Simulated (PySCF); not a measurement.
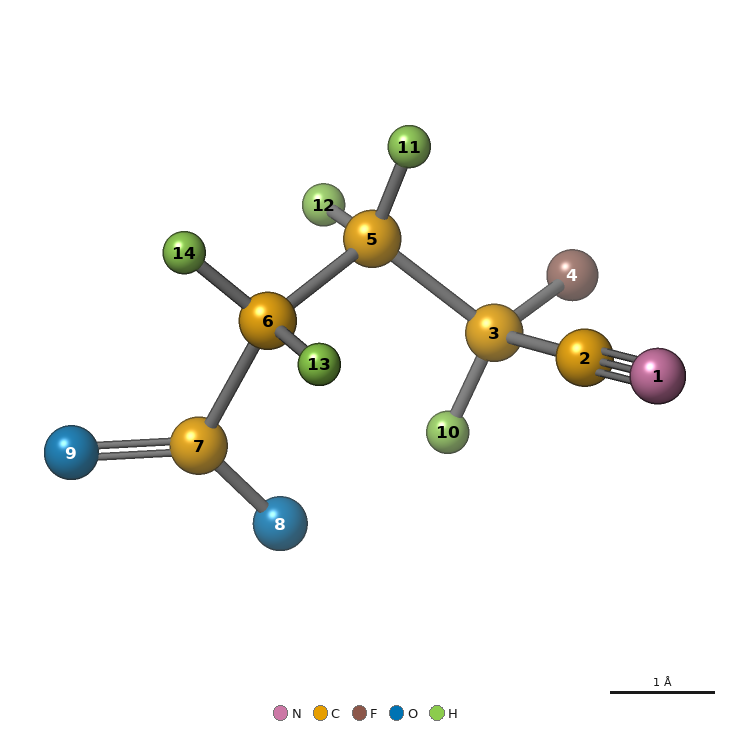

Orthographic view. Atoms fade into the background with distance from the viewer. The species has charge −1 and is a spin singlet. Geometry: an end point of a reaction path computed with GFN2-xTB.

Write a MOL file (V2000) with the atoms in numerical order, bonds sorted by atom number with the orders drawn, and coordinates in the frame of the picture: x right, y up, z towards the viewer, origin at the mean position.

```
C5H5FNO2
                    3D

 14 13  0  0  0  0  0  0  0  0999 V2000
    2.7700   -0.3700    1.4400 N   0  0  0  0  0  0  0  0  0  0  0  0
    2.0700   -0.2000    0.5500 C   0  0  0  0  0  0  0  0  0  0  0  0
    1.1900    0.0400   -0.5700 C   0  0  2  0  0  0  0  0  0  0  0  0
    1.9500    0.6000   -1.6100 F   0  0  0  0  0  0  0  0  0  0  0  0
    0.0200    0.9500   -0.1900 C   0  0  0  0  0  0  0  0  0  0  0  0
   -0.9900    0.1600    0.6400 C   0  0  0  0  0  0  0  0  0  0  0  0
   -1.6500   -1.0400   -0.1700 C   0  0  0  0  0  0  0  0  0  0  0  0
   -0.8700   -1.7900   -0.7800 O   0  0  0  0  0  0  0  0  0  0  0  0
   -2.8800   -1.1100   -0.1000 O   0  0  0  0  0  0  0  0  0  0  0  0
    0.7500   -0.9100   -0.9200 H   0  0  0  0  0  0  0  0  0  0  0  0
    0.3800    1.8400    0.3400 H   0  0  0  0  0  0  0  0  0  0  0  0
   -0.4500    1.2800   -1.1300 H   0  0  0  0  0  0  0  0  0  0  0  0
   -0.4900   -0.2600    1.5200 H   0  0  0  0  0  0  0  0  0  0  0  0
   -1.7900    0.8200    0.9700 H   0  0  0  0  0  0  0  0  0  0  0  0
  1  2  3  0
  2  3  1  0
  3  4  1  0
  3  5  1  0
  3 10  1  0
  5  6  1  0
  5 11  1  0
  5 12  1  0
  6  7  1  0
  6 13  1  0
  6 14  1  0
  7  8  1  0
  7  9  2  0
M  CHG  1   8  -1
M  END
```

Timing: the PBE0/pcSseg-1 NMR shielding run behind this (14 atoms in its input) took 36 s (wall time) on one thread of Arm Neoverse V1, with a peak memory of 0.8 GiB. The host was shared with other jobs.
